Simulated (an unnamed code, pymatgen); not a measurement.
**Powder patterns of TaH3 with pymatgen**

Wanted: positions, intensities and indices of the lines of TaH3. A made-up structure: cell and coordinates come from a r2SCAN relaxation of a made-up starting structure.

Library: pymatgen 2026.9.24; kinematic powder neutron diffraction, constant wavelength, bound coherent scattering lengths of natural elements, Lorentz factor 1/(sin² θ cos θ), nuclear scattering alone.

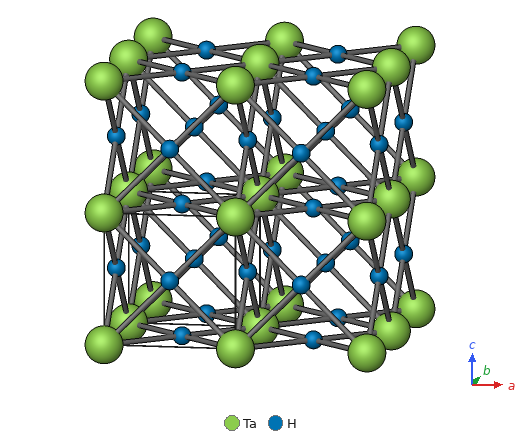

The cell (tantalum green, hydrogen blue).

## Run 1: neutrons of λ = 1.594 Å

Contents of sample.cif:

```cif
data_sample
_cell_length_a 2.97347
_cell_length_b 2.97347
_cell_length_c 2.97347
_cell_angle_alpha 90.0000
_cell_angle_beta 90.0000
_cell_angle_gamma 90.0000
_space_group_name_H-M_alt 'Pm-3m'
_space_group_IT_number 221
loop_
_space_group_symop_operation_xyz
  'x,y,z'
  '-x,-y,-z'
  '-y,x,z'
  'y,-x,-z'
  '-x,-y,z'
  'x,y,-z'
  'y,-x,z'
  '-y,x,-z'
  'x,-y,-z'
  '-x,y,z'
  '-y,-x,-z'
  'y,x,z'
  '-x,y,-z'
  'x,-y,z'
  'y,x,-z'
  '-y,-x,z'
  'z,x,y'
  '-z,-x,-y'
  'z,-y,x'
  '-z,y,-x'
  'z,-x,-y'
  '-z,x,y'
  'z,y,-x'
  '-z,-y,x'
  '-z,x,-y'
  'z,-x,y'
  '-z,-y,-x'
  'z,y,x'
  '-z,-x,y'
  'z,x,-y'
  '-z,y,x'
  'z,-y,-x'
  'y,z,x'
  '-y,-z,-x'
  'x,z,-y'
  '-x,-z,y'
  '-y,z,-x'
  'y,-z,x'
  '-x,z,y'
  'x,-z,-y'
  '-y,-z,x'
  'y,z,-x'
  '-x,-z,-y'
  'x,z,y'
  'y,-z,-x'
  '-y,z,x'
  'x,-z,y'
  '-x,z,-y'
loop_
_atom_site_label
_atom_site_type_symbol
_atom_site_fract_x
_atom_site_fract_y
_atom_site_fract_z
_atom_site_occupancy
  Ta1 Ta 0.000000 0.000000 0.000000 1
  H1 H 0.500000 0.500000 0.000000 1
```

run.py:

```python
from pymatgen.analysis.diffraction.neutron import NDCalculator
from pymatgen.core import Structure

s = Structure.from_file("sample.cif")
print(s.composition.formula, "|", len(s), "sites | density %.3f g/cm^3" % s.density)
calc = NDCalculator(wavelength=1.594)
pat = calc.get_pattern(s, two_theta_range=(0, 90))
print("2theta      d       I   hkl x multiplicity")
for tt, d, i, hkls in zip(pat.x, pat.d_hkls, pat.y, pat.hkls):
    if i >= 1:
        print("%7.3f %7.4f %7.2f  " % (tt, d, i) + " ".join("(" + " ".join(map(str, h["hkl"])) + ")x%d" % h["multiplicity"] for h in hkls))
```

```console
$ python run.py
```

```text
Ta1 H3 | 4 sites | density 11.620 g/cm^3
2theta      d       I   hkl x multiplicity
 31.095  2.9735   96.05  (1 0 0)x6
 44.551  2.1026  100.00  (1 1 0)x12
 55.324  1.7167    7.60  (1 1 1)x8
 64.834  1.4867    4.48  (2 0 0)x6
 73.647  1.3298   92.48  (2 1 0)x24
 82.075  1.2139   81.79  (2 1 1)x24
```

Time and hardware: 1.4 s on 4 threads of Intel(R) Xeon(R) Platinum 8375C CPU @ 2.90GHz (Ice Lake) (shared host), peak memory 0.16 GiB.

6 lines are printed; the strongest is 110 at 44.55° (d = 2.103 Å).

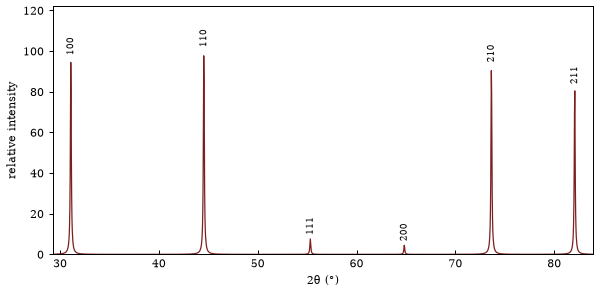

**Reading.** The cell of run 1 is cubic, Pm-3m. In the true structure no condition holds for general hkl: the lattice is primitive. The space group sets no further condition on zones or rows. Absences alone leave P23, Pm-3, P432, P-43m and Pm-3m; intensities must choose among them.

[Logs are printed without paths, hosts, clocks, repeated set-up lines and the standing remarks that a program may print on its own settings, such as how far it seeks lower states.]

[A formula made up here can match a known compound.]
